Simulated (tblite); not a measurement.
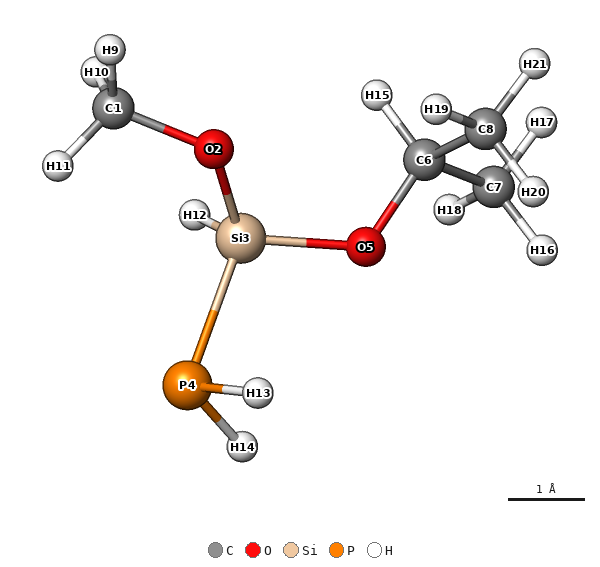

Fig. 1: The input geometry (ball-and-stick view, seen at a tilt; atoms are numbered from 1 in the order of the input). Bond lengths as drawn: C–C 1.52 to 1.53 Å, C–H 1.08 to 1.10 Å, C–O 1.42 to 1.43 Å, H–P 1.40 to 1.41 Å, H–Si 1.48 Å, O–Si 1.66 to 1.67 Å and P–Si 2.21 Å.

## Geometry relaxation of C₄H₁₃O₂PSi (part 1 of 3)

The run: geometry relaxation of C₄H₁₃O₂PSi. Method and program: GFN2-xTB geometry optimisation, gas phase (tblite 0.8.0).

It belongs to a series of runs on one base structure; here: Si replaced by C.

## Output
```
step      E/eV     max force
  0    -752.64604    1.700
  1    -752.75029    0.802
  2    -752.78611    0.553
  3    -752.80183    0.375
  4    -752.81157    0.179
  5    -752.81639    0.190
  6    -752.82159    0.157
  7    -752.82553    0.164
  8    -752.82893    0.133
  9    -752.83148    0.115
 10    -752.83408    0.121
 11    -752.83742    0.164
 12    -752.84223    0.174
 13    -752.84837    0.189
 14    -752.85437    0.207
 15    -752.85901    0.149
 16    -752.86253    0.132
 17    -752.86495    0.104
 18    -752.86693    0.107
 19    -752.86883    0.116
 20    -752.87054    0.119
 21    -752.87196    0.095
 22    -752.87315    0.068
 23    -752.87422    0.076
 24    -752.87515    0.075
 25    -752.87605    0.067
 26    -752.87706    0.071
 27    -752.87824    0.069
 28    -752.87947    0.082
 29    -752.88054    0.078
 30    -752.88146    0.076
 31    -752.88231    0.063
 32    -752.88306    0.070
 33    -752.88370    0.061
 34    -752.88434    0.064
 35    -752.88509    0.085
 36    -752.88604    0.100
 37    -752.88725    0.105
 38    -752.88868    0.078
 39    -752.88938    0.072
 40    -752.89040    0.070
 41    -752.89127    0.064
 42    -752.89210    0.063
 43    -752.89281    0.059
 44    -752.89356    0.062
 45    -752.89433    0.079
 46    -752.89505    0.068
 47    -752.89573    0.074
 48    -752.89648    0.084
 49    -752.89739    0.091
 50    -752.89837    0.075
 51    -752.89891    0.062
 52    -752.89944    0.059
 53    -752.89988    0.063
 54    -752.90022    0.052
 55    -752.90041    0.030
 56    -752.90052    0.022
 57    -752.90061    0.030
 58    -752.90073    0.043
 59    -752.90087    0.041
 60    -752.90100    0.024
 61    -752.90113    0.023
 62    -752.90127    0.027
 63    -752.90142    0.033
 64    -752.90158    0.024
 65    -752.90171    0.023
 66    -752.90181    0.023
 67    -752.90191    0.027
 68    -752.90200    0.029
 69    -752.90208    0.017
 70    -752.90215    0.019
 71    -752.90220    0.020
 72    -752.90228    0.021
 73    -752.90238    0.026
 74    -752.90251    0.033
 75    -752.90265    0.033
 76    -752.90280    0.038
 77    -752.90299    0.041
 78    -752.90326    0.048
 79    -752.90363    0.065
 80    -752.90403    0.054
 81    -752.90440    0.037
 82    -752.90468    0.035
 83    -752.90491    0.061
 84    -752.90520    0.057
 85    -752.90559    0.040
 86    -752.90628    0.050
 87    -752.90662    0.062
 88    -752.90738    0.060
 89    -752.90794    0.096
 90    -752.90871    0.070
 91    -752.90946    0.088
 92    -752.91079    0.099
 93    -752.91157    0.055
 94    -752.91233    0.109
 95    -752.91317    0.055
 96    -752.91402    0.053
 97    -752.91518    0.156
 98    -752.91600    0.067
 99    -752.91666    0.047
100    -752.91741    0.090
101    -752.91779    0.061
102    -752.91839    0.040
103    -752.91915    0.052
104    -752.91987    0.057
105    -752.92047    0.062
106    -752.92138    0.080
107    -752.92265    0.079
108    -752.92221    0.340
109    -752.92553    0.092
110    -752.92728    0.070
111    -752.92991    0.264
112    -752.93160    0.073
113    -752.93318    0.072
114    -752.92883    0.551
115    -752.93710    0.060
116    -752.93870    0.061
117    -752.93230    0.558
118    -752.94081    0.074
119    -752.94184    0.078
120    -752.94188    0.364
121    -752.94445    0.080
122    -752.94544    0.082
123    -752.94822    0.247
124    -752.94974    0.055
125    -752.95067    0.064
126    -752.95205    0.077
127    -752.95298    0.064
128    -752.95378    0.041
129    -752.95427    0.042
130    -752.95479    0.047
131    -752.95526    0.060
132    -752.95560    0.058
133    -752.95591    0.048
134    -752.95633    0.073
135    -752.95695    0.075
136    -752.95758    0.144
137    -752.95830    0.071
138    -752.95880    0.051
139    -752.95928    0.034
140    -752.95962    0.037
141    -752.96020    0.047
142    -752.96062    0.045
143    -752.96095    0.051
144    -752.96121    0.053
145    -752.96154    0.046
146    -752.96200    0.052
147    -752.96259    0.046
148    -752.96311    0.042
149    -752.96336    0.033
150    -752.96353    0.024
151    -752.96367    0.020
152    -752.96382    0.024
153    -752.96395    0.025
154    -752.96406    0.025
155    -752.96417    0.026
156    -752.96426    0.023
157    -752.96434    0.019
158    -752.96442    0.020
159    -752.96449    0.015
160    -752.96456    0.015
161    -752.96460    0.012
162    -752.96464    0.012
163    -752.96468    0.015
164    -752.96472    0.014
165    -752.96476    0.011
166    -752.96479    0.011
167    -752.96482    0.011
168    -752.96484    0.010
169    -752.96486    0.009
```

## Trajectory as extended XYZ (Å, eV, eV/Å), 23 of the 170 frames kept, from step=0 to step=169
```
21
Properties=species:S:1:pos:R:3:forces:R:3 step=0 energy=-752.64604
C     2.8806    0.7611    1.1974   -0.6600   0.5050   0.0560
O     1.6723    0.8213    0.4267    0.6440  -0.9690   0.4420
Si    1.1569   -0.5686   -0.3096   -1.4410   0.4450  -0.0830
P     2.2563   -0.8250   -2.2074   -0.0140  -0.2600  -0.6880
O    -0.4617   -0.4328   -0.6914    1.3940   0.1480   0.9620
C    -1.4143   -0.0803    0.3054   -0.3200   0.2020  -0.1450
C    -2.5689   -1.0636    0.2124   -0.2690  -0.6790   0.4130
C    -1.8926    1.3475    0.0537   -0.3090   0.3680  -0.0330
H     3.0532    1.7544    1.6235   -0.1260  -0.0400  -0.1300
H     2.7790    0.0543    2.0342    0.0430   0.0720  -0.3780
H     3.7324    0.5066    0.5721   -0.0310  -0.1900  -0.0720
H     1.3466   -1.7327    0.5795   -0.0030   0.1890  -0.0500
H     1.6655    0.2547   -2.8778    0.0150  -0.3670   0.1510
H     1.4040   -1.8068   -2.7626    0.2870   0.5560   0.2290
H    -0.9885   -0.1307    1.3219    0.1160  -0.0500  -0.3050
H    -3.0217   -1.0534   -0.7708    0.0110   0.1550  -0.1630
H    -3.3444   -0.8351    0.9565    0.3020  -0.0190  -0.2150
H    -2.2164   -2.0942    0.3893   -0.0600   0.4530  -0.0060
H    -1.0695    2.0576    0.1200    0.0560  -0.1630   0.0850
H    -2.3112    1.4390   -0.9529    0.0400  -0.1420   0.1750
H    -2.6665    1.6437    0.7794    0.3240  -0.2140  -0.2450
21
Properties=species:S:1:pos:R:3:forces:R:3 step=8 energy=-752.82893
C     2.8726    0.7704    1.2003   -0.0330  -0.0140  -0.0120
O     1.6747    0.7441    0.4735    0.0180  -0.0780   0.0370
Si    1.1403   -0.5777   -0.3211   -0.0400   0.0150   0.1080
P     2.2811   -0.8333   -2.2234   -0.0900  -0.0150  -0.0770
O    -0.4260   -0.3828   -0.6364   -0.0360  -0.0140   0.0350
C    -1.4327   -0.0645    0.3137   -0.0010  -0.0010  -0.0240
C    -2.5729   -1.0726    0.2070    0.0370   0.0100   0.0050
C    -1.9053    1.3581    0.0478    0.0140  -0.0130   0.0280
H     3.0097    1.7795    1.5922   -0.0020  -0.0600  -0.0380
H     2.8096    0.0547    2.0249    0.0950   0.0890   0.0290
H     3.7227    0.4951    0.5679   -0.0650   0.0680   0.0070
H     1.3495   -1.7269    0.5693    0.0040  -0.1030  -0.0310
H     1.6510    0.2070   -2.8802    0.0290   0.0290   0.0010
H     1.4063   -1.7553   -2.7617    0.0530  -0.0280   0.0140
H    -0.9982   -0.1219    1.3205   -0.0380   0.0280  -0.0450
H    -3.0185   -1.0392   -0.7852    0.0530   0.0030   0.0390
H    -3.3335   -0.8377    0.9486    0.0110  -0.0070  -0.0450
H    -2.2023   -2.0775    0.3937    0.0110   0.0070  -0.0430
H    -1.0553    2.0306    0.1300   -0.0410   0.0340  -0.0200
H    -2.3189    1.4281   -0.9567    0.0220   0.0090   0.0620
H    -2.6628    1.6385    0.7748   -0.0030   0.0410  -0.0290
21
Properties=species:S:1:pos:R:3:forces:R:3 step=15 energy=-752.85901
C     2.8722    0.7722    1.2102    0.0290   0.0580  -0.0170
O     1.6368    0.6333    0.5719    0.0630  -0.0330   0.1070
Si    1.1268   -0.6458   -0.2956   -0.0190   0.0960   0.0490
P     2.2557   -0.8298   -2.2194    0.0220  -0.0350  -0.0730
O    -0.4241   -0.3593   -0.6022    0.0220  -0.0710  -0.0910
C    -1.4422   -0.0413    0.3296    0.0770  -0.0100   0.0070
C    -2.5543   -1.0688    0.1945   -0.0410   0.0230  -0.0090
C    -1.9147    1.3780    0.0568   -0.0180   0.0210  -0.0550
H     2.9609    1.8076    1.5363    0.0160   0.0450   0.0190
H     2.9378    0.1140    2.0820   -0.0360   0.0090  -0.0710
H     3.6919    0.5365    0.5288    0.0170  -0.0210  -0.0300
H     1.3505   -1.8468    0.5198   -0.0550  -0.0850  -0.0480
H     1.6412    0.2081   -2.8987   -0.0350  -0.0340   0.0900
H     1.4157   -1.7742   -2.7782    0.0370   0.0470   0.0410
H    -1.0279   -0.0868    1.3389    0.0700  -0.0240   0.1290
H    -2.9741   -1.0229   -0.8056   -0.0290  -0.0210  -0.0490
H    -3.3323   -0.8504    0.9193   -0.0540  -0.0820   0.0200
H    -2.1623   -2.0704    0.3615   -0.0360   0.0680   0.0240
H    -1.0647    2.0510    0.1281   -0.0250   0.0300   0.0090
H    -2.3235    1.4335   -0.9466   -0.0250   0.0480  -0.0850
H    -2.6784    1.6795    0.7682    0.0210  -0.0290   0.0320
21
Properties=species:S:1:pos:R:3:forces:R:3 step=23 energy=-752.87422
C     2.8851    0.7847    1.2117    0.0210   0.0030  -0.0120
O     1.6255    0.5697    0.6502    0.0220  -0.0200  -0.0240
Si    1.1295   -0.6712   -0.2773   -0.0410   0.0160   0.0120
P     2.2612   -0.8265   -2.2079   -0.0260   0.0200  -0.0130
O    -0.4170   -0.3652   -0.5892   -0.0190   0.0120  -0.0560
C    -1.4402   -0.0306    0.3336    0.0160  -0.0100  -0.0020
C    -2.5543   -1.0587    0.1880   -0.0080  -0.0290  -0.0180
C    -1.9154    1.3879    0.0498   -0.0170   0.0170  -0.0130
H     2.9479    1.8325    1.5068   -0.0010   0.0120  -0.0010
H     3.0141    0.1533    2.0934    0.0280  -0.0130   0.0100
H     3.6794    0.5606    0.4967    0.0050  -0.0110  -0.0300
H     1.3147   -1.9312    0.4565   -0.0180  -0.0130   0.0180
H     1.6104    0.2000   -2.8653   -0.0090   0.0230   0.0440
H     1.4265   -1.7738   -2.7683    0.0440   0.0130   0.0610
H    -1.0299   -0.0736    1.3473    0.0120  -0.0030   0.0500
H    -2.9587   -1.0147   -0.8190   -0.0280  -0.0060  -0.0320
H    -3.3526   -0.8779    0.9022    0.0230   0.0590   0.0110
H    -2.1514   -2.0538    0.3541   -0.0010  -0.0310   0.0050
H    -1.0787    2.0767    0.1232    0.0300  -0.0170   0.0140
H    -2.3271    1.4496   -0.9533   -0.0120  -0.0150  -0.0410
H    -2.6779    1.6789    0.7664   -0.0210  -0.0090   0.0170
21
Properties=species:S:1:pos:R:3:forces:R:3 step=31 energy=-752.88231
C     2.9053    0.7848    1.2002   -0.0100  -0.0140  -0.0150
O     1.6313    0.5246    0.6906   -0.0100  -0.0020   0.0230
Si    1.1184   -0.6887   -0.2622    0.0340   0.0170   0.0300
P     2.2690   -0.7918   -2.1785   -0.0310   0.0120  -0.0090
O    -0.4169   -0.3507   -0.5983    0.0450  -0.0230  -0.0130
C    -1.4421   -0.0308    0.3245    0.0260  -0.0100  -0.0150
C    -2.5550   -1.0571    0.1773   -0.0290  -0.0280   0.0050
C    -1.9218    1.3847    0.0431   -0.0060   0.0370  -0.0010
H     2.9460    1.8398    1.4769    0.0100  -0.0200  -0.0160
H     3.0866    0.1733    2.0872    0.0140  -0.0140  -0.0050
H     3.6784    0.5712    0.4583   -0.0120  -0.0050  -0.0240
H     1.2635   -1.9767    0.4309   -0.0110   0.0190   0.0450
H     1.5685    0.2188   -2.8090    0.0010  -0.0120  -0.0110
H     1.4602   -1.7708   -2.7202    0.0540   0.0290  -0.0150
H    -1.0339   -0.0725    1.3399    0.0060  -0.0200   0.0230
H    -2.9635   -1.0192   -0.8285   -0.0090   0.0140  -0.0240
H    -3.3447   -0.8541    0.8934   -0.0480  -0.0050   0.0200
H    -2.1620   -2.0545    0.3513    0.0070  -0.0290   0.0170
H    -1.0829    2.0686    0.1260    0.0240   0.0390  -0.0040
H    -2.3274    1.4480   -0.9627   -0.0110  -0.0020  -0.0220
H    -2.6859    1.6699    0.7593   -0.0420   0.0160   0.0110
21
Properties=species:S:1:pos:R:3:forces:R:3 step=38 energy=-752.88868
C     2.9257    0.7745    1.1851   -0.0270   0.0030  -0.0270
O     1.6308    0.4809    0.7544   -0.0420  -0.0160  -0.0180
Si    1.1153   -0.7035   -0.2320   -0.0030  -0.0050  -0.0440
P     2.2793   -0.7396   -2.1498   -0.0240   0.0080   0.0740
O    -0.4107   -0.3463   -0.5949    0.0030  -0.0160   0.0060
C    -1.4459   -0.0314    0.3191    0.0070  -0.0030   0.0040
C    -2.5619   -1.0584    0.1692   -0.0170   0.0230   0.0080
C    -1.9267    1.3879    0.0369   -0.0140  -0.0210  -0.0020
H     2.9543    1.8350    1.4380    0.0470   0.0040   0.0300
H     3.1687    0.1803    2.0691    0.0290   0.0030  -0.0140
H     3.6569    0.5681    0.3997    0.0030  -0.0230  -0.0060
H     1.2179   -1.9988    0.4584    0.0260   0.0380  -0.0200
H     1.5244    0.2325   -2.7789   -0.0010  -0.0080   0.0040
H     1.5295   -1.7560   -2.7032    0.0310  -0.0030  -0.0150
H    -1.0398   -0.0849    1.3351   -0.0320   0.0480   0.0280
H    -2.9693   -1.0202   -0.8377    0.0220  -0.0160  -0.0100
H    -3.3542   -0.8446    0.8803   -0.0320  -0.0090   0.0150
H    -2.1789   -2.0594    0.3560    0.0080   0.0430  -0.0250
H    -1.0928    2.0803    0.1249   -0.0210  -0.0340   0.0030
H    -2.3279    1.4487   -0.9718    0.0260  -0.0080  -0.0150
H    -2.7035    1.6717    0.7416    0.0110  -0.0100   0.0240
21
Properties=species:S:1:pos:R:3:forces:R:3 step=46 energy=-752.89505
C     2.9422    0.7600    1.1599    0.0040   0.0020  -0.0070
O     1.6247    0.4566    0.8066    0.0130  -0.0020  -0.0300
Si    1.1008   -0.7060   -0.2048    0.0220  -0.0060  -0.0330
P     2.2917   -0.6827   -2.1070    0.0020   0.0150   0.0660
O    -0.4226   -0.3535   -0.5809    0.0270   0.0040   0.0390
C    -1.4632   -0.0297    0.3233    0.0140  -0.0040   0.0150
C    -2.5796   -1.0537    0.1662    0.0230   0.0000  -0.0030
C    -1.9377    1.3863    0.0290    0.0020  -0.0120   0.0040
H     2.9902    1.8204    1.4088   -0.0040   0.0250  -0.0030
H     3.2471    0.1750    2.0303   -0.0210  -0.0390  -0.0010
H     3.6275    0.5498    0.3348   -0.0020  -0.0100  -0.0240
H     1.2012   -2.0018    0.4812    0.0230   0.0020  -0.0370
H     1.4854    0.2395   -2.7455   -0.0010   0.0080  -0.0130
H     1.6299   -1.7407   -2.6919    0.0020  -0.0160   0.0250
H    -1.0671   -0.0687    1.3437   -0.0190  -0.0150   0.0250
H    -2.9668   -1.0218   -0.8494   -0.0160   0.0060   0.0200
H    -3.3818   -0.8407    0.8682    0.0060  -0.0250  -0.0340
H    -2.1897   -2.0506    0.3550   -0.0240  -0.0040   0.0150
H    -1.1027    2.0751    0.1289   -0.0230   0.0020  -0.0010
H    -2.3188    1.4403   -0.9879   -0.0180   0.0300   0.0230
H    -2.7197    1.6638    0.7308   -0.0100   0.0400  -0.0450
```

Run time: the GFN2-xTB geometry optimisation behind this (21 atoms in its input) needed 6 s on one thread of Intel Xeon at 2.5 GHz, with a peak memory of 0.18 GiB. The host was shared, so the time is rough.
